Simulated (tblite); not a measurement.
**Run report: Sn24H38, geometry relaxation (part 1 of 2)**

System: Sn24H38.
Method: GFN1-xTB geometry optimisation, gas phase (tblite 0.8.0).

The run did not end well.

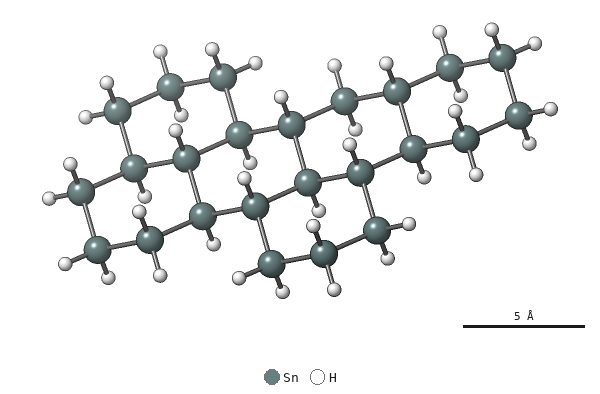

Figure 1. The structure as given in the input (ball-and-stick view, seen at a tilt). Sticks mark near contacts. Bond lengths as drawn: H–Sn 1.71 to 1.73 Å and Sn–Sn 2.79 to 2.81 Å.

## The input
```
{"job": {"kind": "relax", "xc": "GFN1-xTB", "basis": "xTB"}, "charge": 0, "multiplicity": 1}
Sn     3.708400     6.840600    -0.451600
Sn     1.404100     8.170700     0.443100
Sn    -0.883600     6.840100    -0.449000
Sn    -0.889500     4.195300     0.443800
Sn     1.406300     2.864000    -0.446600
Sn     3.700200     4.190400     0.447400
Sn     5.999800    -5.087300    -0.453300
Sn     3.706900    -3.760600     0.451500
Sn     1.410000    -5.091100    -0.450400
Sn     1.404500    -7.741200     0.451600
Sn     3.701400    -9.067300    -0.452100
Sn     5.997200    -7.742400     0.450000
Sn    -3.188400     2.865900    -0.445000
Sn    -3.182800     0.213200     0.447300
Sn    -0.891000    -1.106800    -0.449800
Sn     1.405400     0.214400     0.456300
Sn    -3.184600     8.170000     0.450900
Sn    -5.482300     6.839000    -0.451000
Sn    -5.481800     4.192700     0.452500
Sn     3.706300    -1.111000    -0.447300
Sn    -0.891100    -3.759500     0.451500
Sn    -5.482100    -1.110400    -0.450200
Sn    -5.477800    -3.758700     0.456600
Sn    -3.189200    -5.093300    -0.451500
H      3.704000     6.845000    -2.169100
H      5.102900     7.652900     0.122200
H      1.408000     8.170400     2.169300
H      1.406700     9.791600    -0.118500
H     -0.888200     6.842800    -2.172000
H     -0.887700     4.191300     2.173400
H      1.410900     2.865800    -2.171100
H      3.701600     4.192200     2.170200
H      5.108000     3.379600    -0.121600
H      6.001800    -5.090300    -2.166300
H      7.406400    -4.275800     0.116400
H      3.704000    -3.761100     2.167100
H      1.406500    -5.088900    -2.174100
H      1.408200    -7.737900     2.167400
H      0.003000    -8.555800    -0.119800
H      3.698700    -9.062700    -2.168800
H      3.703400   -10.691300     0.123500
H      6.005600    -7.746000     2.173700
H      7.410100    -8.550900    -0.123300
H     -3.182400     2.864700    -2.171800
H     -3.188700     0.215500     2.172400
H     -0.890700    -1.110300    -2.173400
H      1.409700     0.213900     2.169400
H     -3.185300     8.170700     2.172300
H     -3.183400     9.791400    -0.119500
H     -5.479300     6.843100    -2.168000
H     -6.887600     7.646500     0.122800
H     -5.474600     4.192200     2.169700
H     -6.887100     3.379100    -0.119600
H      3.700100    -1.113500    -2.173000
H      5.109700    -0.301300     0.121200
H     -0.889300    -3.760300     2.170600
H     -5.474600    -1.117600    -2.171900
H     -6.884000    -0.292800     0.119000
H     -5.481100    -3.764000     2.174000
H     -6.887600    -4.572700    -0.120700
H     -3.188800    -5.088100    -2.168500
H     -3.181100    -6.712200     0.117800
```

The first line tells a small driver script what to run in tblite; the rest is the geometry in Å.

Hardware: 4 CPU threads, shared host.

Launched with:
```bash
OMP_NUM_THREADS=4 python <driver script> task.json out
```

## Log
```
step      E/eV     max force
  0   -2204.77327    0.821
  1   -2204.94142    0.575
  2   -2205.39130    0.580
  3   -2205.52772    0.607
  4   -2205.85530    0.472
  5   -2205.94231    0.291
  6   -2205.97818    0.268
  7   -2206.00922    0.248
  8   -2206.07118    0.426
  9   -2206.15584    0.516
 10   -2206.24434    0.513
 11   -2206.30570    0.443
 12   -2206.34942    0.338
 13   -2206.38700    0.306
 14   -2206.42129    0.337
 15   -2206.45122    0.282
 16   -2206.47412    0.258
 17   -2206.49322    0.223
 18   -2206.51685    0.246
 19   -2206.55213    0.341
 20   -2206.60471    0.454
 21   -2206.67574    0.559
 22   -2206.76279    0.542
 23   -2206.86186    0.463
 24   -2206.93364    0.484
 25   -2206.98729    0.399
 26   -2207.02599    0.316
 27   -2207.05514    0.311
 28   -2207.08193    0.283
 29   -2207.10589    0.271
 30   -2207.12824    0.274
 31   -2207.14800    0.234
 32   -2207.16621    0.246
 33   -2207.18586    0.280
 34   -2207.20708    0.229
 35   -2207.22492    0.177
 36   -2207.23668    0.164
 37   -2207.24432    0.146
 38   -2207.25131    0.121
 39   -2207.25915    0.156
 40   -2207.26769    0.160
 41   -2207.27626    0.199
 42   -2207.28472    0.195
 43   -2207.29318    0.148
 44   -2207.30079    0.118
 45   -2207.30657    0.114
 46   -2207.31086    0.079
 47   -2207.31429    0.075
 48   -2207.31721    0.070
 49   -2207.31998    0.081
 50   -2207.32295    0.099
 51   -2207.32649    0.096
 52   -2207.33080    0.104
 53   -2207.33586    0.118
 54   -2207.34181    0.134
 55   -2207.34870    0.133
 56   -2207.35560    0.136
 57   -2207.36112    0.136
 58   -2207.36517    0.111
 59   -2207.36860    0.080
 60   -2207.37217    0.100
 61   -2207.37601    0.106
 62   -2207.37989    0.107
 63   -2207.38369    0.106
 64   -2207.38734    0.098
 65   -2207.39072    0.109
 66   -2207.39389    0.100
 67   -2207.39710    0.086
 68   -2207.40042    0.113
 69   -2207.40361    0.100
 70   -2207.40651    0.078
 71   -2207.40944    0.093
 72   -2207.41306    0.111
 73   -2207.41841    0.127
 74   -2207.43369    0.199
 75   -2207.40809    0.327
 76   -2207.44794    0.302
 77   -2207.45266    0.465
 78   -2207.47458    0.338
 79   -2207.48886    0.324
 80   -2207.53520    0.307
 81   -2207.57232    0.289
 82   -2207.64436    0.412
 83   -2207.67190    0.423
 84   -2207.70162    0.353
 85   -2207.72852    0.260
 86   -2207.76173    0.337
 87   -2207.79928    0.413
 88   -2207.83457    0.453
 89   -2207.86505    0.431
 90   -2207.88951    0.359
 91   -2207.91123    0.336
 92   -2207.93164    0.346
 93   -2207.95329    0.303
 94   -2207.97562    0.206
 95   -2207.99591    0.224
 96   -2208.01431    0.233
 97   -2208.03320    0.279
 98   -2208.05314    0.253
 99   -2208.07558    0.261
100   -2208.09756    0.315
101   -2208.11647    0.252
102   -2208.13068    0.237
103   -2208.14171    0.168
104   -2208.15042    0.128
105   -2208.15801    0.136
106   -2208.16585    0.142
107   -2208.17548    0.155
108   -2208.18657    0.152
109   -2208.19748    0.202
110   -2208.20683    0.227
111   -2208.21501    0.195
112   -2208.22307    0.142
113   -2208.23183    0.212
114   -2208.24234    0.293
115   -2208.25735    0.339
116   -2208.28091    0.335
117   -2208.31465    0.362
118   -2208.34653    0.366
119   -2208.37655    0.269
120   -2208.40205    0.274
121   -2208.42464    0.262
122   -2208.45587    0.304
123   -2208.49224    0.318
124   -2208.51894    0.360
125   -2208.55300    0.370
126   -2208.58145    0.319
127   -2208.61009    0.282
128   -2208.62960    0.224
129   -2208.64869    0.237
130   -2208.66615    0.259
131   -2208.68457    0.293
132   -2208.70437    0.297
133   -2208.72648    0.249
134   -2208.74647    0.229
135   -2208.76004    0.162
136   -2208.76853    0.143
137   -2208.77559    0.141
138   -2208.78277    0.124
139   -2208.78992    0.121
140   -2208.79719    0.158
141   -2208.80554    0.168
142   -2208.81613    0.171
143   -2208.82887    0.159
144   -2208.84196    0.142
145   -2208.85403    0.158
146   -2208.86497    0.174
147   -2208.87770    0.192
148   -2208.89372    0.210
149   -2208.91116    0.220
150   -2208.92685    0.185
151   -2208.93932    0.204
152   -2208.94796    0.173
153   -2208.95643    0.173
154   -2208.96622    0.162
155   -2208.97482    0.144
156   -2208.98240    0.119
157   -2208.98872    0.118
158   -2208.99401    0.115
159   -2208.99914    0.111
160   -2209.00434    0.114
161   -2209.00897    0.105
162   -2209.01286    0.093
163   -2209.01673    0.098
164   -2209.02133    0.109
165   -2209.02651    0.135
166   -2209.03130    0.155
167   -2209.03516    0.141
168   -2209.03848    0.099
169   -2209.04195    0.093
170   -2209.04593    0.113
171   -2209.05066    0.138
172   -2209.05684    0.197
173   -2209.06573    0.266
174   -2209.07492    0.266
175   -2209.08801    0.233
176   -2209.09908    0.206
177   -2209.10935    0.195
178   -2209.11685    0.112
179   -2209.12329    0.093
180   -2209.12664    0.082
181   -2209.13217    0.107
182   -2209.13686    0.107
183   -2209.14281    0.103
184   -2209.14785    0.115
185   -2209.15226    0.111
186   -2209.15610    0.105
187   -2209.15997    0.105
188   -2209.16390    0.108
189   -2209.16808    0.117
190   -2209.17266    0.130
191   -2209.17754    0.116
192   -2209.18200    0.119
193   -2209.18568    0.083
194   -2209.18854    0.078
195   -2209.19097    0.084
196   -2209.19295    0.074
197   -2209.19483    0.070
198   -2209.19682    0.080
199   -2209.19921    0.078
200   -2209.20149    0.060
201   -2209.20316    0.049
202   -2209.20427    0.047
203   -2209.20523    0.042
204   -2209.20623    0.039
205   -2209.20730    0.045
206   -2209.20851    0.065
207   -2209.21003    0.087
208   -2209.21200    0.106
209   -2209.21432    0.112
210   -2209.21668    0.097
211   -2209.21884    0.065
212   -2209.22065    0.060
213   -2209.22217    0.048
214   -2209.22358    0.061
215   -2209.22525    0.070
216   -2209.22764    0.092
217   -2209.23108    0.105
218   -2209.23579    0.108
219   -2209.24325    0.124
220   -2209.25636    0.213
221   -2209.25806    0.414
222   -2209.26799    0.248
223   -2209.27476    0.229
224   -2209.29434    0.274
225   -2209.31031    0.271
226   -2209.34104    0.234
227   -2209.36467    0.273
228   -2209.38387    0.293
229   -2209.40099    0.236
230   -2209.41612    0.187
231   -2209.43815    0.229
232   -2209.45199    0.221
233   -2209.47635    0.269
234   -2209.49579    0.256
235   -2209.51642    0.241
236   -2209.53593    0.206
237   -2209.55521    0.185
238   -2209.57184    0.222
239   -2209.58723    0.211
240   -2209.60260    0.211
241   -2209.62020    0.210
242   -2209.63992    0.258
243   -2209.66353    0.290
244   -2209.69263    0.245
245   -2209.72393    0.272
246   -2209.75203    0.264
247   -2209.77626    0.291
248   -2209.80462    0.310
249   -2209.83796    0.378
250   -2209.86703    0.379
251   -2209.91461    0.328
252   -2209.96284    0.490
253   -2209.99564    0.341
254   -2210.02236    0.266
255   -2210.06411    0.182
256   -2210.07945    0.186
257   -2210.10294    0.196
258   -2210.11790    0.180
259   -2210.13167    0.178
260   -2210.14333    0.162
261   -2210.15466    0.195
262   -2210.16635    0.164
263   -2210.18028    0.157
264   -2210.19827    0.212
265   -2210.22232    0.264
266   -2210.25346    0.298
267   -2210.28702    0.367
268   -2210.33220    0.367
269   -2210.36264    0.427
270   -2210.39365    0.425
271   -2210.42646    0.410
272   -2210.46837    0.317
273   -2210.50424    0.370
274   -2210.55313    0.346
275   -2210.58309    0.358
276   -2210.61875    0.275
277   -2210.63852    0.181
278   -2210.65228    0.158
279   -2210.66314    0.158
280   -2210.67302    0.121
281   -2210.68130    0.140
282   -2210.68935    0.123
283   -2210.69650    0.123
284   -2210.70458    0.148
285   -2210.71441    0.164
286   -2210.72613    0.169
287   -2210.73822    0.173
288   -2210.74880    0.160
289   -2210.75676    0.113
290   -2210.76266    0.095
291   -2210.76772    0.104
292   -2210.77328    0.118
293   -2210.78024    0.123
294   -2210.78892    0.171
295   -2210.79894    0.166
296   -2210.80992    0.156
297   -2210.82173    0.199
298   -2210.83432    0.179
299   -2210.84724    0.193
300   -2210.86101    0.212
301   -2210.87761    0.221
302   -2210.90073    0.283
303   -2210.93029    0.303
304   -2210.96221    0.329
305   -2210.97601    0.372
306   -2211.00492    0.230
307   -2211.01573    0.139
308   -2211.02660    0.179
309   -2211.03455    0.232
310   -2211.04899    0.265
311   -2211.06305    0.218
312   -2211.07553    0.192
313   -2211.08577    0.176
314   -2211.09609    0.147
315   -2211.10717    0.147
316   -2211.11864    0.153
317   -2211.12946    0.153
318   -2211.13950    0.159
319   -2211.14889    0.123
320   -2211.15755    0.134
321   -2211.16578    0.129
322   -2211.17378    0.129
323   -2211.18175    0.130
324   -2211.18995    0.161
325   -2211.19894    0.151
326   -2211.20896    0.160
327   -2211.21889    0.190
328   -2211.22862    0.179
329   -2211.23759    0.159
330   -2211.24655    0.141
331   -2211.25463    0.164
332   -2211.26403    0.180
333   -2211.27370    0.149
334   -2211.28363    0.163
335   -2211.29199    0.157
336   -2211.29844    0.107
337   -2211.30360    0.102
338   -2211.30866    0.111
339   -2211.31419    0.123
340   -2211.32020    0.121
341   -2211.32504    0.126
342   -2211.33002    0.093
343   -2211.33417    0.098
344   -2211.33762    0.100
345   -2211.34056    0.099
346   -2211.34350    0.101
347   -2211.34663    0.091
348   -2211.34994    0.095
349   -2211.35307    0.090
350   -2211.35573    0.081
351   -2211.35797    0.067
352   -2211.35999    0.056
353   -2211.36189    0.072
354   -2211.36359    0.069
355   -2211.36498    0.057
356   -2211.36618    0.056
357   -2211.36751    0.067
358   -2211.36922    0.064
359   -2211.37120    0.071
360   -2211.37301    0.061
361   -2211.37439    0.052
362   -2211.37550    0.047
363   -2211.37662    0.050
364   -2211.37780    0.047
365   -2211.37894    0.053
366   -2211.37992    0.048
367   -2211.38081    0.039
368   -2211.38172    0.046
369   -2211.38268    0.048
370   -2211.38364    0.046
371   -2211.38458    0.049
372   -2211.38549    0.043
373   -2211.38638    0.045
374   -2211.38729    0.043
375   -2211.38817    0.044
376   -2211.38899    0.046
377   -2211.38973    0.038
378   -2211.39043    0.038
379   -2211.39114    0.040
380   -2211.39184    0.045
381   -2211.39255    0.048
382   -2211.39328    0.041
383   -2211.39412    0.048
384   -2211.39510    0.052
385   -2211.39616    0.051
386   -2211.39718    0.052
387   -2211.39813    0.057
388   -2211.39907    0.049
389   -2211.40012    0.052
390   -2211.40122    0.052
391   -2211.40227    0.044
392   -2211.40315    0.048
393   -2211.40394    0.042
394   -2211.40470    0.044
395   -2211.40548    0.039
396   -2211.40620    0.040
397   -2211.40681    0.034
398   -2211.40742    0.035
399   -2211.40810    0.035
400   -2211.40889    0.040
401   -2211.40975    0.045
402   -2211.41059    0.047
403   -2211.41136    0.048
404   -2211.41206    0.047
405   -2211.41274    0.051
406   -2211.41345    0.043
407   -2211.41422    0.044
408   -2211.41507    0.058
409   -2211.41601    0.063
410   -2211.41699    0.066
411   -2211.41796    0.057
412   -2211.41884    0.060
413   -2211.41963    0.046
414   -2211.42041    0.051
415   -2211.42125    0.047
416   -2211.42222    0.063
417   -2211.42336    0.076
418   -2211.42462    0.072
419   -2211.42593    0.064
420   -2211.42711    0.046
421   -2211.42819    0.053
422   -2211.42932    0.055
423   -2211.43063    0.062
424   -2211.43219    0.062
425   -2211.43413    0.083
426   -2211.43683    0.101
427   -2211.44207    0.165
428   -2211.44833    0.327
429   -2211.44874    0.258
430   -2211.43671    0.340
431   -2211.46606    0.271
432   -2211.47767    0.279
433   -2211.46059    0.363
434   -2211.49770    0.216
435   -2211.50709    0.204
436   -2211.52358    0.173
437   -2211.52860    0.155
438   -2211.53873    0.128
439   -2211.54624    0.108
440   -2211.55059    0.095
441   -2211.55503    0.088
442   -2211.55794    0.061
443   -2211.55977    0.060
444   -2211.56135    0.060
445   -2211.56316    0.075
446   -2211.56529    0.062
447   -2211.56764    0.073
448   -2211.57002    0.068
449   -2211.57212    0.063
450   -2211.57375    0.053
451   -2211.57501    0.048
452   -2211.57608    0.040
453   -2211.57704    0.046
454   -2211.57792    0.046
455   -2211.57880    0.042
456   -2211.57974    0.048
457   -2211.58075    0.052
458   -2211.58176    0.050
459   -2211.58274    0.058
460   -2211.58364    0.049
461   -2211.58440    0.029
462   -2211.58499    0.026
463   -2211.58544    0.027
464   -2211.58584    0.031
465   -2211.58629    0.035
466   -2211.58686    0.034
467   -2211.58753    0.040
468   -2211.58826    0.042
469   -2211.58895    0.034
470   -2211.58955    0.039
471   -2211.59011    0.039
472   -2211.59065    0.038
473   -2211.59115    0.040
474   -2211.59160    0.033
475   -2211.59205    0.031
476   -2211.59257    0.035
477   -2211.59323    0.038
478   -2211.59398    0.043
479   -2211.59480    0.044
480   -2211.59570    0.061
481   -2211.59667    0.064
482   -2211.59757    0.047
483   -2211.59821    0.029
484   -2211.59862    0.029
485   -2211.59898    0.032
486   -2211.59943    0.033
487   -2211.60003    0.039
488   -2211.60078    0.047
489   -2211.60162    0.047
490   -2211.60246    0.038
491   -2211.60319    0.030
492   -2211.60377    0.035
493   -2211.60424    0.035
494   -2211.60472    0.032
495   -2211.60525    0.035
496   -2211.60578    0.035
497   -2211.60620    0.029
498   -2211.60652    0.025
499   -2211.60682    0.024
500   -2211.60715    0.029
```

Cost: the GFN1-xTB geometry optimisation behind this (62 atoms in its input) lasted 4.9 min of wall time on 4 threads of AMD EPYC 7R43, with a peak memory of 0.15 GiB. The machine was shared, so the time is rough.
